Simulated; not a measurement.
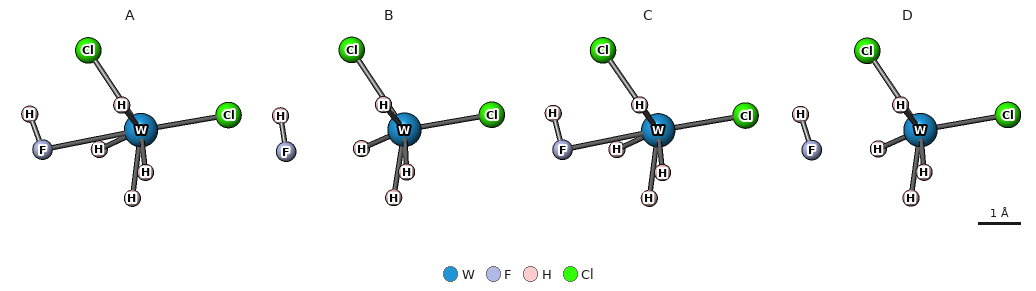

4 geometries from one relaxation of WH5Cl2F, in shuffled order. Style: ball-and-stick. Shown at a tilt.

The run was meant to prepare an end point of a later path (reaction) calculation, from a guessed geometry; whether the relaxed structure still is that end point isn't judged here.

The calculation used RKS PBE/def2-SVP. Set-up: no spin polarisation; force threshold 0.03 eV/Å; at most 50 steps.

Question: Put them in the order of the run, from the start to the converged end.

Answer: B, D, A, C. They are steps 0, 1, 2, 7, at +19.4 kJ/mol, +10.3 kJ/mol, +2.18 kJ/mol relative to the last. The energy falls by 19.4 kJ/mol in 7 geometry steps. The largest force component goes from 0.35 to 0.018 eV/Å. The largest move after the best rigid fit is that of the F atom, 0.44 Å. Largest moves by element: F 0.44 Å, H 0.36 Å, Cl 0.19 Å, W 0.13 Å. Near-neighbour distances that change, for instance: F–W 3.039 → 2.468 Å, H–W 3.079 → 2.615 Å, Cl–W 2.387 → 2.422 Å, F–H 0.935 → 0.964 Å. New bonds form, among them: F–W (3.04 → 2.47 Å). Bond angles that change, for instance: H–W–H 123.6° → 127.5°.

Limits of the set-up: the start holds two separate molecules, 2.6 Å apart at their closest, whose relative position is a soft coordinate and is computed without a dispersion correction.

Time and hardware: the PBE/def2-SVP relaxation behind this (9 atoms in its input) needed 36 s (wall time) on 2 threads of Arm Neoverse N1, with a peak memory of 0.15 GiB. The command was `dft run input.yaml --threads 2 --pin off --max-ram 3072MiB --backend cpu --events-out ev --progress --plain --runs-dir out`. The host was shared, and the program was a development build.
